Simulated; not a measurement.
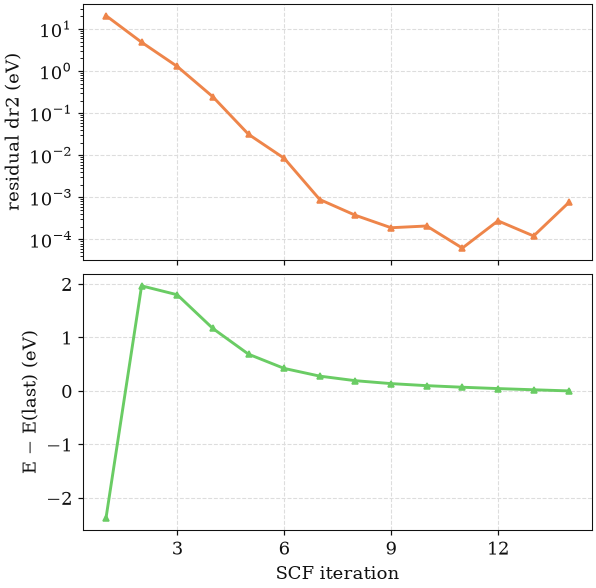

The plot shows the SCF iterations of a calculation: density residual dr2, Harris–Foulkes energy less its last value.

The run: Ce2S3 (5 atoms in the cell), by the program, DFT PBE+U, spin-orbit coupling, plane waves, PAW, molecule in a box; cutoff 420 eV, 1×1×1 k-mesh, Gaussian smearing of 0.01 eV, U = 5 eV on Ce f.

**Was self-consistency reached?**

It did not finish: the time limit cut it off after 14 iterations. The residual wanders between about 6 × 10⁻⁵ and 8 × 10⁻⁴ over the last 7 steps, with no lasting fall.

**What is the residual at the start and at the end?**

It starts near 20 and ends near 8 × 10⁻⁴ eV.

Run time: the run behind this was stopped at its time limit after 3.9 min of wall time on 2 threads of Arm Neoverse V1. Shared host; development build.
